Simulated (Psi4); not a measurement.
**Single-point calculation of CuH₂ClO**

CuH₂ClO, computed with PBE/6-31G*, RKS (Psi4 1.11).

The geometry comes from this level: PBE0-D4/def2-TZVP.

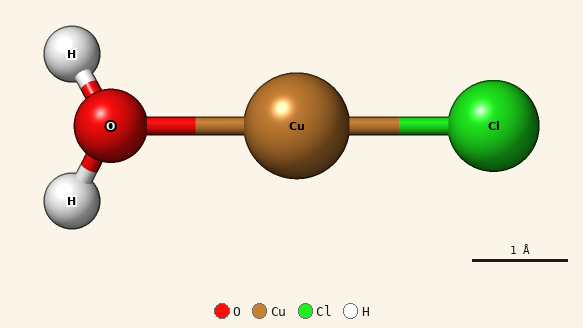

*The structure (ball-and-stick view, seen at a tilt). Sticks mark near contacts.*

Results in brief:

```csv
quantity,value
outcome,converged
total energy,−2176.345019 hartree
basis functions,77
HOMO,−3.42 eV
LUMO,−1.85 eV
dipole moment,7.91 D
hardware,"1 thread of INTEL XEON PLATINUM @ 2.30GHz (Emerald Rapids), 24 GiB of memory available, shared host"
wall time,4.2 s
peak memory,0.41 GiB
```

Input file (job.dat):
```
memory 1600 MB

molecule {
  0 1
  O     -0.651300     0.716900    -0.357000
  Cu     0.713600    -0.423800     0.458100
  Cl     2.150600    -1.649200     1.309900
  H     -1.560200     0.489100    -0.137400
  H     -0.602700     0.793300    -1.315100
  symmetry c1
}

set globals {
  basis     6-31G*
  reference rks
  scf_type  df
  guess     gwh
}

energy('pbe')
```

Command:
```bash
psi4 -i job.dat -o job.out -n 1
```

What the program printed:
```
Psi4 1.11 release

   => Loading Basis Set <=

    Name: 6-31G*
    Role: ORBITAL
    Keyword: BASIS

         ---------------------------------------------------------
                                   SCF
                              RKS Reference
                        1 Threads,   1525 MiB Core
         ---------------------------------------------------------

  ==> Geometry <==

    Molecular point group: c1
    Full point group: C1

    Geometry (in Angstrom), charge = 0, multiplicity = 1:

       Center              X                  Y                   Z               Mass
    ------------   -----------------  -----------------  -----------------  -----------------
         O           -1.578866011817     1.334462026488    -0.939005622385    15.994914619570
         CU          -0.213966011817     0.193762026488    -0.123905622385    62.929597720000
         CL           1.223033988183    -1.031637973512     0.727894377615    34.968852682000
         H           -2.487766011817     1.106662026488    -0.719405622385     1.007825032230
         H           -1.530266011817     1.410862026488    -1.897105622385     1.007825032230

  Running in c1 symmetry.

  Rotational constants: A =     11.08023  B =      0.07971  C =      0.07937 [cm^-1]
  Rotational constants: A = 332176.93331  B =   2389.51072  C =   2379.45668 [MHz]
  Nuclear repulsion =  231.825758358598478

  Charge       = 0
  Multiplicity = 1
  Electrons    = 56
  Nalpha       = 28
  Nbeta        = 28

  ==> Algorithm <==

  SCF Algorithm Type is DF.
  DIIS enabled.
  MOM disabled.
  Fractional occupation disabled.
  Guess Type is GWH.
  Energy threshold   = 1.00e-06
  Density threshold  = 1.00e-06
  Integral threshold = 1.00e-12

  ==> Primary Basis <==

  Basis Set: 6-31G*
    Blend: 6-31G*
    Number of shells: 30
    Number of basis functions: 77
    Number of Cartesian functions: 77
    Spherical Harmonics?: false
    Max angular momentum: 3

  ==> DFT Potential <==

   => LibXC <=

    Version 7.1.2

   => Composite Functional: PBE <=

    PBE GGA Exchange-Correlation Functional

    Deriv               =              1
    GGA                 =           TRUE
    Meta                =          FALSE

    Exchange Hybrid     =          FALSE
    MP2 Hybrid          =          FALSE

   => Exchange Functionals <=

    1.0000     XC_GGA_X_PBE

   => Correlation Functionals <=

    1.0000     XC_GGA_C_PBE

   => LibXC Density Thresholds  <==

    XC_GGA_C_PBE:  1.00E-12
    XC_GGA_X_PBE:  1.00E-15

   => Molecular Quadrature <=

    Radial Scheme          =       TREUTLER
    Pruning Scheme         =           NONE
    Nuclear Scheme         =       TREUTLER

    Blocking Scheme        =         OCTREE
    BS radius alpha        =              1
    Pruning alpha          =              1
    Radial Points          =             75
    Spherical Points       =            302
    Total Points           =         108786
    Total Blocks           =            884
    Max Points             =            255
    Max Functions          =             75
    Weights Tolerance      =       1.00E-15

   => Loading Basis Set <=

    Name: (6-31G* AUX)
    Role: JKFIT
    Keyword: DF_BASIS_SCF

  ==> Integral Setup <==

  DFHelper Memory: AOs need 0.034 GiB; user supplied 0.947 GiB.
  SCF_SUBTYPE=INCORE selected. In-core MEM_DF algorithm will be used.
  Using in-core AOs.

  ==> MemDFJK: Density-Fitted J/K Matrices <==

    J tasked:                   Yes
    K tasked:                    No
    wK tasked:                   No
    Memory [MiB]:               970
    Algorithm:                 Core
    Schwarz Cutoff:           1E-12
    Mask sparsity (%):       3.0697
    Fitting Condition:        1E-10

   => Auxiliary Basis Set <=

  Basis Set: (6-31G* AUX)
    Blend: CC-PVDZ-JKFIT + DEF2-UNIVERSAL-JKFIT
    Number of shells: 136
    Number of basis functions: 638
    Number of Cartesian functions: 638
    Spherical Harmonics?: false
    Max angular momentum: 6

  Cached 100.0% of DFT collocation blocks in 0.170 [GiB].

  Minimum eigenvalue in the overlap matrix is 1.1950577275E-03.
  Reciprocal condition number of the overlap matrix is 2.1629656128E-04.
    Using symmetric orthogonalization.

  ==> Pre-Iterations <==

  SCF Guess: Generalized Wolfsberg-Helmholtz applied to core Hamiltonian.

   -------------------------------------------------------
    Irrep   Nso     Nmo     Nalpha   Nbeta   Ndocc  Nsocc
   -------------------------------------------------------
     A         77      77      28      28      28       0
   -------------------------------------------------------
    Total      77      77      28      28      28       0
   -------------------------------------------------------

  ==> Iterations <==

                           Total Energy        Delta E     RMS |[F,P]|

   @DF-RKS iter   1: -2095.30768542757141   -2.09531e+03   3.01520e-01 ADIIS
   @DF-RKS iter   2: -1980.20809072742122    1.15100e+02   8.20734e-02 ADIIS/DIIS
   @DF-RKS iter   3: -2148.98175233168058   -1.68774e+02   9.27590e-02 ADIIS/DIIS
   @DF-RKS iter   4: -2138.93419387406402    1.00476e+01   1.20530e-01 ADIIS
   @DF-RKS iter   5: -2132.81628546601632    6.11791e+00   1.07032e-01 ADIIS
   @DF-RKS iter   6: -2175.45792999375362   -4.26416e+01   2.40655e-02 ADIIS/DIIS
   @DF-RKS iter   7: -2149.59037152440897    2.58676e+01   8.98149e-02 ADIIS/DIIS
   @DF-RKS iter   8: -2175.40233215469107   -2.58120e+01   2.22520e-02 ADIIS/DIIS
   @DF-RKS iter   9: -2176.32392989895880   -9.21598e-01   2.18388e-03 ADIIS/DIIS
   @DF-RKS iter  10: -2176.26951352290735    5.44164e-02   6.76173e-03 ADIIS/DIIS
   @DF-RKS iter  11: -2176.27499893138065   -5.48541e-03   6.63796e-03 ADIIS/DIIS
   @DF-RKS iter  12: -2176.33750985762526   -6.25109e-02   1.90195e-03 ADIIS/DIIS
   @DF-RKS iter  13: -2176.34488777651632   -7.37792e-03   2.56320e-04 ADIIS/DIIS
   @DF-RKS iter  14: -2176.34495236458724   -6.45881e-05   1.98333e-04 ADIIS/DIIS
   @DF-RKS iter  15: -2176.34501807717425   -6.57126e-05   1.29658e-05 DIIS
   @DF-RKS iter  16: -2176.34501852709127   -4.49917e-07   1.71895e-06 DIIS
   @DF-RKS iter  17: -2176.34501853460552   -7.51425e-09   6.14318e-07 DIIS
  Energy and wave function converged.

  ==> Post-Iterations <==

   Electrons on quadrature grid:
      Ntotal   =   55.9999999160 ; deviation = -8.397e-08

    Orbital Energies [Eh]
    ---------------------

    Doubly Occupied:

       1A   -321.456792     2A   -100.607935     3A    -38.251699
       4A    -33.557223     5A    -33.542839     6A    -33.541563
       7A    -18.884734     8A     -9.106206     9A     -6.927260
      10A     -6.922621    11A     -6.922487    12A     -4.055956
      13A     -2.612234    14A     -2.582388    15A     -2.579953
      16A     -1.029999    17A     -0.667257    18A     -0.583475
      19A     -0.465895    20A     -0.367180    21A     -0.280009
      22A     -0.234988    23A     -0.234371    24A     -0.164553
      25A     -0.139628    26A     -0.134736    27A     -0.125660
      28A     -0.125568

    Virtual:

      29A     -0.068168    30A     -0.003217    31A      0.007023
      32A      0.020934    33A      0.056506    34A      0.116295
      35A      0.154248    36A      0.194567    37A      0.197937
      38A      0.356081    39A      0.470515    40A      0.497633
      41A      0.498092    42A      0.606851    43A      0.691658
      44A      0.758542    45A      0.789766    46A      0.856008
      47A      0.868696    48A      0.871080    49A      0.871091
      50A      0.934634    51A      0.937994    52A      1.006902
      53A      1.132871    54A      1.319165    55A      1.336954
      56A      1.380440    57A      1.383365    58A      1.503503
      59A      1.515768    60A      1.756774    61A      1.951100
      62A      1.951940    63A      2.045052    64A      2.045649
      65A      2.099708    66A      2.331233    67A      2.361477
      68A      2.366022    69A      2.366127    70A      2.416513
      71A      2.457673    72A      2.477282    73A      2.482446
      74A      2.929489    75A      3.576404    76A      4.265576
      77A     39.229129

    Final Occupation by Irrep:
              A
    DOCC [    28 ]
    NA   [    28 ]
    NB   [    28 ]

  @DF-RKS Final Energy: -2176.34501853460552

   => Energetics <=

    Nuclear Repulsion Energy =            231.8257583585984776
    One-Electron Energy =               -3490.7754814271884243
    Two-Electron Energy =                1186.9074644869256190
    DFT Exchange-Correlation Energy =    -104.3027599529411162
    Empirical Dispersion Energy =           0.0000000000000000
    VV10 Nonlocal Energy =                  0.0000000000000000
    Total Energy =                      -2176.3450185346055150

Computation Completed

Properties will be evaluated at   0.000000,   0.000000,   0.000000 [a0]

Properties computed using the SCF density matrix

 Multipole Moments:

 ------------------------------------------------------------------------------------
     Multipole            Electronic (a.u.)      Nuclear  (a.u.)        Total (a.u.)
 ------------------------------------------------------------------------------------

 L = 1.  Multiply by 2.5417464519 to convert [e a0] to [Debye]
 Dipole X            :          1.5749149           -3.8973649           -2.3224499
 Dipole Y            :         -1.0022540            2.4084058            1.4061519
 Dipole Z            :          1.0216137           -2.5466230           -1.5250093
 Magnitude           :                                                    3.1139509

 ------------------------------------------------------------------------------------

	total time  =          3 seconds =       0.05 minutes

    Psi4 run time: 0:00:03.32
```

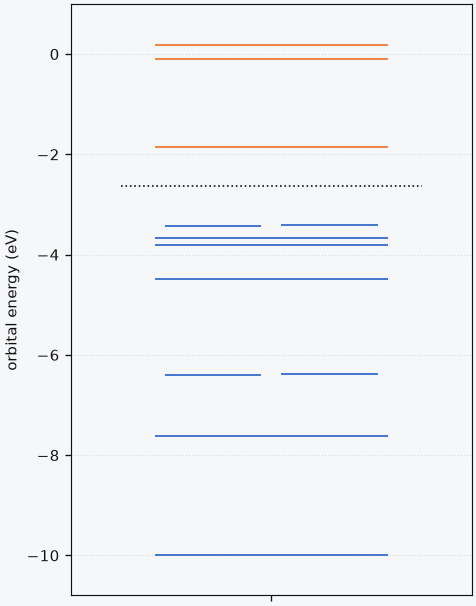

*Orbital energies near the frontier; the dotted line parts filled from empty levels, and levels within 0.02 eV of each other stand side by side.*

Highest filled −3.42 eV, lowest empty −1.85 eV, 1.57 eV apart.
